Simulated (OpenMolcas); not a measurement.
CH₂ClI: excited-state calculation (part 1 of 2)

The run: excited-state calculation of CH₂ClI, multiplicity 3. Method and program: CASPT2/ANO-R1, sfX2C (OpenMolcas 26.06).

The geometry is that of the parent species in another charge or spin state. The geometry comes from this level: PBE0-D4/def2-TZVP.

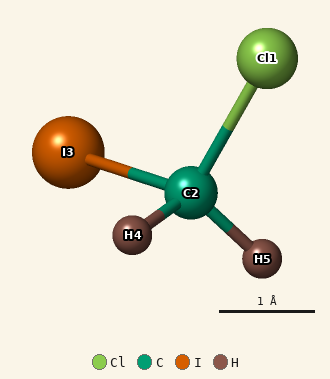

*The structure as given in the input (ball-and-stick view, seen at a tilt; atoms are numbered from 1 in the order of the input).*

Bond lengths as drawn: C–Cl 1.75 Å, C–H 1.08 Å and C–I 2.14 Å.

### The input
```
&GATEWAY
 Coord
 5
 angstrom
 Cl      -1.482060       0.193760       0.868050
 C       -0.060630       0.102140      -0.155090
 I        1.553870      -1.000400       0.702870
 H        0.310770       1.105040      -0.335830
 H       -0.321930      -0.400540      -1.080000
 Basis=ANO-R1
 Group=NoSym
 RICD

&SEWARD

&RASSCF
 FileOrb=$CurrDir/step2.RasOrb
 Spin=3
 Nactel=10 0 0
 Inactive=34
 Ras2=9
 OrbListing=Nothing

&CASPT2
 Shift=0.1

&RASSI
 NrOfJobIphs=1 all
 IphNames
 JOBMIX
 EJob
```

Machine: 1 thread of Arm Neoverse V1, 24 GiB of memory available, shared host.

Launch command:
```bash
export MOLCAS_MEM=1860
pymolcas step6.inp > step6.log
```

### What the program printed
```
--- Start Module: gateway ---

                                              &GATEWAY

                       available to each process: 1.9 GB of memory, 1 thread

++    Symmetry information:
      ---------------------

                    Character Table for C1

                             E
                    a        1  x, y, xy, Rz, z, xz, Ry, yz, Rx, I
--

++    Basis set information:
      ----------------------

      Basis set label: CL.ANO-R...4S3P1D.

      Electronic valence basis set:
      ------------------
      Associated Effective Charge  17.000000 au
      Associated Actual Charge     17.000000 au
      Nuclear Model: Finite nucleus - Gaussian distribution
        Gaussian exponent, Xi/bohr**(-2):  3.84638E+08

      Shell  nPrim  nBasis  Cartesian Spherical Contaminant
         s      17       4        X
         p      11       3        X
         d       7       1                 X

      Basis set label: C.ANO-R...3S2P1D.

      Electronic valence basis set:
      ------------------
      Associated Effective Charge   6.000000 au
      Associated Actual Charge      6.000000 au
      Nuclear Model: Finite nucleus - Gaussian distribution
        Gaussian exponent, Xi/bohr**(-2):  6.80775E+08

      Shell  nPrim  nBasis  Cartesian Spherical Contaminant
         s      12       3        X
         p       7       2        X
         d       3       1                 X

      Basis set label: I.ANO-R...6S5P3D1F.

      Electronic valence basis set:
      ------------------
      Associated Effective Charge  53.000000 au
      Associated Actual Charge     53.000000 au
      Nuclear Model: Finite nucleus - Gaussian distribution
        Gaussian exponent, Xi/bohr**(-2):  1.84442E+08

      Shell  nPrim  nBasis  Cartesian Spherical Contaminant
         s      23       6        X
         p      18       5        X
         d      12       3                 X
         f       6       1                 X

      Basis set label: H.ANO-R...2S1P.

      Electronic valence basis set:
      ------------------
      Associated Effective Charge   1.000000 au
      Associated Actual Charge      1.000000 au
      Nuclear Model: Finite nucleus - Gaussian distribution
        Gaussian exponent, Xi/bohr**(-2):  2.12482E+09

      Shell  nPrim  nBasis  Cartesian Spherical Contaminant
         s       7       2        X
         p       4       1        X
--

++    Molecular structure info:
      -------------------------

                    ************************************************
                    **** Cartesian Coordinates / bohr, angstrom ****
                    ************************************************

     Center  Label                x              y              z                     x              y              z
        1      CL1             -2.800688       0.366153       1.640377             -1.482060       0.193760       0.868050
        2      C2              -0.114574       0.193017      -0.293078             -0.060630       0.102140      -0.155090
        3      I3               2.936389      -1.890482       1.328232              1.553870      -1.000400       0.702870
        4      H4               0.587270       2.088223      -0.634627              0.310770       1.105040      -0.335830
        5      H5              -0.608360      -0.756911      -2.040904             -0.321930      -0.400540      -1.080000

                    ***************************************
                    *    InterNuclear Distances / bohr    *
                    ***************************************

               1 CL1           2 C2            3 I3            4 H4            5 H5
    1 CL1      0.000000
    2 C2       3.314125        0.000000
    3 I3       6.172834        4.034598        0.000000
    4 H4       4.429382        2.049646        5.020086        0.000000
    5 H5       4.429380        2.049655        5.020090        3.391450        0.000000

                    *******************************************
                    *    InterNuclear Distances / angstrom    *
                    *******************************************

               1 CL1           2 C2            3 I3            4 H4            5 H5
    1 CL1      0.000000
    2 C2       1.753760        0.000000
    3 I3       3.266523        2.135018        0.000000
    4 H4       2.343928        1.084626        2.656515        0.000000
    5 H5       2.343927        1.084631        2.656517        1.794678        0.000000

                    **************************************
                    *    Valence Bond Angles / degree    *
                    **************************************
                          Atom centers                 Phi
                      4 H4       2 C2       5 H5       111.65
--

            Nuclear Potential Energy            290.49843003 au

--- Stop Module: gateway /rc=_RC_ALL_IS_WELL_ ---
--- Module gateway spent 6 seconds ---

--- Start Module: seward ---

                                              &SEWARD

                       available to each process: 1.9 GB of memory, 1 thread

               SEWARD will generate:
                  Multipole Moment integrals up to order  2
                  Kinetic Energy integrals
                  Nuclear Attraction integrals (finite nuclei - Gaussian type)
                  One-Electron Hamiltonian integrals
                  Velocity integrals
                  Relativistic X2C integrals
                  Orbital angular momentum around (  1.5539  -1.2704   1.2491 )
                  Velocity quadrupole around (  1.5539  -1.2704   1.2491 )
                  Atomic mean-field integrals
                  RI decomposed two-electron repulsion integrals stored Cholesky style
                   - acCD auxiliary basis
                   - CD Threshold:   1.00E-04

                   Integrals are discarded if absolute value <: 1.00E-14
                   Integral cutoff threshold is set to       <: 1.00E-16

            Nuclear Potential Energy            290.49843003 au

      Basis set specifications :
      Symmetry species         a
      Basis functions           85

--- Stop Module: seward /rc=_RC_ALL_IS_WELL_ ---
--- Module seward spent 4 seconds ---

--- Start Module: rasscf ---

                                              &RASSCF

                       available to each process: 1.9 GB of memory, 1 thread

      Header of the ONEINT file:
      --------------------------

      OrdInt status: non-squared

      Cartesian coordinates in angstrom:
      -----------------------------------------------------
      No.  Label        X            Y            Z
      -----------------------------------------------------
       1   CL1       -1.48206000   0.19376000   0.86805000
       2   C2        -0.06063000   0.10214000  -0.15509000
       3   I3         1.55387000  -1.00040000   0.70287000
       4   H4         0.31077000   1.10504000  -0.33583000
       5   H5        -0.32193000  -0.40054000  -1.08000000
      -----------------------------------------------------
      Nuclear repulsion energy =  290.49843003

++    Wave function specifications:
      -----------------------------

      Number of closed shell electrons          68
      Number of electrons in active shells      10
      Max number of holes in RAS1 space          0
      Max nr of electrons in RAS3 space          0
      Number of inactive orbitals               34
      Number of active orbitals                  9
      Number of secondary orbitals              42
      Spin quantum number                      1.0
      State symmetry                             1
--

++    Orbital specifications:
      -----------------------

      Symmetry species                           1
                                                 a
      Frozen orbitals                            0
      Inactive orbitals                         34
      Active orbitals                            9
      RAS1 orbitals                              0
      RAS2 orbitals                              9
      RAS3 orbitals                              0
      Secondary orbitals                        42
      Deleted orbitals                           0
      Number of basis functions                 85
--

++    CI expansion specifications:
      ----------------------------

      Number of CSFs                          7560
      Number of determinants                 10584
      Number of root(s) required                 1
      Root chosen for geometry opt.              1
      CI root used                               1

      highest root included in the CI            1
      max. size of the explicit Hamiltonian    200
--

++    Optimization specifications:
      ----------------------------

      RASSCF algorithm: LK RI/DF
      Maximum number of macro iterations       200
      Maximum number of SX iterations          100
      Threshold for RASSCF energy            1.000E-08
      Threshold for max MO rotation          1.000E-01
      Threshold for max BLB element          1.000E-04
      Level shift parameter                  5.000E-01
      Make Quasi-Newton update
--

      The MO-coefficients are taken from the file:
      step2.RasOrb
      Title: RASSCF average (pseudo-natural) orbitals

      Total molecular charge    0.00

      ************************************************************************************************************************
      *                                            Wave function control section                                             *
      ************************************************************************************************************************

                                         RASSCF iterations: Energy and convergence statistics
                                         ----------------------------------------------------

          iter iter root      energy       change     param      element    value   shift minimum  type update hh:mm:ss
 Nr of preliminary CI iterations:   5
      Total energies have been shifted. Add                -7000.00 au
        1   1    9    1  -612.61617899    0.00E+00   3.81E-02   24  75 1  2.01E-02*  0.36   0.00    SX    NO    0:00:00
        2   1   10    1  -612.61850916   -2.33E-03* -1.91E-02   31  40 1  8.03E-03*  0.36   0.00    SX    NO    0:00:00
        3   3   11    1  -612.61897237   -4.63E-04* -1.21E-02   31  40 1  3.60E-03*  0.36   0.00    SX    NO    0:00:00
        4   7    8    1  -612.61912047   -1.48E-04*  8.61E-03   31  40 1  1.59E-03*  0.36   0.00    SX    NO    0:00:00
        5   4    7    1  -612.61917524   -5.48E-05*  9.04E-03   23  75 1  1.87E-03*  0.36   2.10    LS   YES    0:00:00
        6   8    8    1  -612.61920616   -3.09E-05*  8.53E-03   23  75 1  1.75E-03*  0.36   1.36    QN   YES    0:00:00
        7   7    6    1  -612.61921983   -1.37E-05*  4.93E-03   23  75 1  1.28E-03*  0.36   1.24    QN   YES    0:00:00
        8   7    6    1  -612.61922617   -6.34E-06* -2.48E-03   16  38 1 -6.49E-04*  0.36   1.18    QN   YES    0:00:00
        9   7   11    1  -612.61922994   -3.77E-06* -3.64E-03   16  38 1 -5.94E-04*  0.36   1.23    QN   YES    0:00:00
       10   7    7    1  -612.61923314   -3.20E-06* -4.14E-03   16  38 1 -7.17E-04*  0.36   1.22    QN   YES    0:00:00
       11   7   17    1  -612.61923552   -2.39E-06*  8.90E-03   16  38 1 -5.53E-04*  0.36   1.55    QN   YES    0:00:00
       12   7    8    1  -612.61923910   -3.57E-06* -1.04E-02   16  38 1 -1.01E-03*  0.36   1.19    QN   YES    0:00:00
       13   7   21    1  -612.61924317   -4.08E-06* -1.48E-02   16  38 1 -5.85E-04*  0.36   2.50    LS   YES    0:00:00
       14   7   21    1  -612.61924547   -2.29E-06* -1.29E-02   23  75 1  9.92E-04*  0.36   1.06    QN   YES    0:00:00
       15   6   21    1  -612.61925261   -7.15E-06* -1.37E-01*  23  75 1  9.62E-04*  0.36   2.50    QN   YES    0:00:00
       16   6   39    1  -612.61929977   -4.72E-05* -8.64E-02   23  75 1 -4.95E-03*  0.36   1.10    QN   YES    0:00:00
       17   4    8    1  -612.61933661   -3.68E-05* -9.20E-02   23  75 1 -4.17E-03*  0.36   1.68    QN   YES    0:00:00
       18   4    8    1  -612.61937003   -3.34E-05*  1.36E-01*  23  75 1 -3.22E-03*  0.36   2.50    QN   YES    0:00:00
       19   4   37    1  -612.61942229   -5.23E-05*  1.19E-01*  16  42 1  1.62E-03*  0.36   2.50    LS   YES    0:00:00
       20   4   22    1  -612.61944718   -2.49E-05* -7.76E-02   16  42 1  1.92E-03*  0.36   1.67    QN   YES    0:00:00
       21   4   30    1  -612.61947561   -2.84E-05* -8.31E-02   23  75 1  1.58E-03*  0.36   2.50    LS   YES    0:00:00
       22   4   54    1  -612.61949160   -1.60E-05* -1.23E-02   23  75 1  2.33E-03*  0.36   1.51    QN   YES    0:00:00
       23   5   10    1  -612.61951664   -2.50E-05* -3.41E-02   23  75 1  1.57E-03*  0.36   2.50    QN   YES    0:00:00
       24   5   10    1  -612.61956322   -4.66E-05* -9.42E-02   16  42 1 -2.09E-03*  0.36   2.50    QN   YES    0:00:00
       25   5   59    1  -612.61966388   -1.01E-04* -1.95E-01*  16  42 1 -7.61E-03*  0.36   1.94    QN   YES    0:00:00
       26   5   58    1  -612.61953385    1.30E-04* -6.46E-02   16  42 1 -1.91E-02*  0.35   0.41    LS   YES    0:00:00
       27   4   57    1  -612.61969812   -1.64E-04* -5.17E-02   16  42 1 -1.66E-02*  0.35   1.59    QN   YES    0:00:00
       28   3   52    1  -612.61980432   -1.06E-04* -9.52E-02   16  42 1 -9.49E-03*  0.36   2.19    QN   YES    0:00:00
       29   4   46    1  -612.61990356   -9.92E-05* -1.10E-01*  23  75 1 -4.80E-03*  0.36   1.28    QN   YES    0:00:00
       30   4   43    1  -612.62002126   -1.18E-04* -3.99E-02   16  42 1  3.92E-03*  0.36   1.18    QN   YES    0:00:00
       31   4   42    1  -612.62009831   -7.71E-05* -6.13E-02   16  42 1  4.97E-03*  0.36   1.91    QN   YES    0:00:00
       32   4   42    1  -612.62014898   -5.07E-05* -1.71E-02   16  42 1  1.76E-03*  0.36   1.23    QN   YES    0:00:00
       33   3   41    1  -612.62016797   -1.90E-05* -4.02E-02   23  75 1  1.00E-03*  0.36   2.50    QN   YES    0:00:00
       34   5   42    1  -612.62021661   -4.86E-05* -5.12E-02   16  42 1 -3.30E-03*  0.36   1.98    QN   YES    0:00:00
       35   5   42    1  -612.62027414   -5.75E-05* -8.01E-02   16  42 1 -4.84E-03*  0.36   2.15    QN   YES    0:00:00
       36   5   44    1  -612.62035382   -7.97E-05* -8.85E-02   16  42 1 -5.04E-03*  0.36   1.72    QN   YES    0:00:00
       37   5   42    1  -612.62043857   -8.47E-05*  6.74E-02   16  42 1 -3.90E-03*  0.36   1.48    QN   YES    0:00:00
       38   4   41    1  -612.62053181   -9.32E-05* -4.78E-02   40  44 1 -1.41E-03*  0.36   1.82    QN   YES    0:00:00
       39   5   40    1  -612.62064547   -1.14E-04* -1.90E-02   16  42 1  2.55E-03*  0.36   1.58    QN   YES    0:00:00
       40   4   39    1  -612.62070323   -5.78E-05* -1.64E-02   16  42 1  3.12E-03*  0.35   1.59    QN   YES    0:00:00
       41   4   36    1  -612.62073595   -3.27E-05* -2.08E-02   16  42 1  1.60E-03*  0.35   1.89    QN   YES    0:00:00
       42   5   31    1  -612.62076708   -3.11E-05* -3.18E-02   40  47 1  5.63E-04*  0.35   2.03    QN   YES    0:00:00
       43   5   34    1  -612.62080364   -3.66E-05* -5.74E-02   16  42 1 -2.19E-03*  0.35   2.50    QN   YES    0:00:00
       44   5   36    1  -612.62086786   -6.42E-05*  1.38E-01*  16  42 1 -4.11E-03*  0.34   2.50    QN   YES    0:00:00
       45   6   35    1  -612.62099743   -1.30E-04* -1.37E-01*  16  42 1 -6.30E-03*  0.32   0.98    QN   YES    0:00:00
       46   6   28    1  -612.62090418    9.32E-05*  5.77E-02   16  42 1 -8.11E-03*  0.31   0.45    QN   YES    0:00:00
       47   5   33    1  -612.62124621   -3.42E-04*  1.22E-01*  16  42 1 -7.33E-03*  0.31   1.54    QN   YES    0:00:00
       48   5   35    1  -612.62119977    4.64E-05* -1.13E-01*  16  42 1 -4.59E-03*  0.33   0.45    QN   YES    0:00:00
       49   6   29    1  -612.62186657   -6.67E-04* -1.94E-01*  16  42 1 -4.86E-03*  0.32   1.60    QN   YES    0:00:00
       50   5   26    1  -612.62187950   -1.29E-05* -1.55E-01*  16  39 1  6.86E-03*  0.30   0.57    QN   YES    0:00:00
       51   6   25    1  -612.62289999   -1.02E-03* -1.18E-01*  16  39 1  7.82E-03*  0.30   1.06    QN   YES    0:00:00
       52   4   28    1  -612.62269197    2.08E-04*  4.74E-02   16  38 1  6.32E-03*  0.31   0.44    QN   YES    0:00:00
       53   5   24    1  -612.62401915   -1.33E-03*  1.40E-01*  16  38 1  4.12E-03*  0.31   2.04    QN   YES    0:00:00
       54   5   24    1  -612.62508061   -1.06E-03* -4.76E-02   16  39 1  8.41E-03*  0.29   0.74    QN   YES    0:00:00
       55   4   23    1  -612.62561361   -5.33E-04* -1.85E-02   16  39 1  4.84E-03*  0.29   1.41    QN   YES    0:00:00
       56   4   23    1  -612.62594266   -3.29E-04*  3.07E-02   16  41 1  1.62E-03*  0.29   1.77    QN   YES    0:00:00
       57   5   21    1  -612.62611947   -1.77E-04* -1.89E-02   16  40 1 -1.31E-03*  0.29   0.91    QN   YES    0:00:00
       58   4   21    1  -612.62617341   -5.39E-05* -9.19E-03   16  39 1 -1.08E-03*  0.29   0.87    QN   YES    0:00:00
       59   4   20    1  -612.62619250   -1.91E-05* -5.16E-03   16  39 1 -6.16E-04*  0.29   1.25    QN   YES    0:00:00
       60   4   19    1  -612.62619930   -6.80E-06*  2.45E-03   16  39 1  3.40E-04*  0.29   0.79    QN   YES    0:00:00
       61   4   17    1  -612.62620178   -2.47E-06*  9.11E-04   16  42 1  1.81E-04*  0.29   1.17    QN   YES    0:00:00
       62   4   16    1  -612.62620230   -5.23E-07*  6.72E-04   31  38 1 -1.16E-04*  0.29   1.11    QN   YES    0:00:00
       63   5   15    1  -612.62620250   -2.05E-07*  3.66E-04   31  38 1 -5.07E-05   0.29   1.03    QN   YES    0:00:00
       64   4   14    1  -612.62620255   -4.61E-08* -1.52E-04   16  42 1 -5.97E-05   0.29   0.97    QN   YES    0:00:00
       65   3   11    1  -612.62620257   -1.45E-08* -4.24E-05   16  42 1 -1.14E-05   0.29   0.97    QN   YES    0:00:00
       66   1   10    1  -612.62620257   -3.26E-09  -4.13E-05   23  75 1 -4.50E-06   0.29   1.23    QN   YES    0:00:00
      Convergence after 66 iterations
       67   1   10    1  -612.62620257   -1.02E-09  -4.13E-05   32  38 1  5.41E-06   0.29   1.23    QN   YES    0:00:00
```

Run time: the OpenMolcas run behind this (5 atoms in its input) needed 42 s of wall time on one thread of Arm Neoverse V1. The machine was shared with other jobs.
